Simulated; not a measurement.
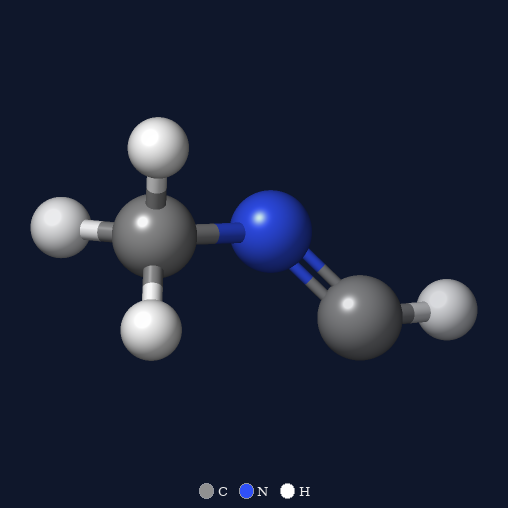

State: neutral, doublet. Computed geometry: PBE0-D4/def2-TZVP optimisation. No frequency run is at hand to confirm it as a minimum. Method: UKS PBE-D4/def2-TZVPP.

Computed properties:

The species is C2H4N (`[H]/[C]=N/C`).
- ⟨S²⟩ of the determinant: 0.752
- dispersion correction: −7.7 kJ/mol

Timing: the PBE-D4/def2-TZVPP run behind this (7 atoms in its input) took 1.8 s of wall time on 2 threads of Arm Neoverse V2. The host was shared, and the program was a development build.
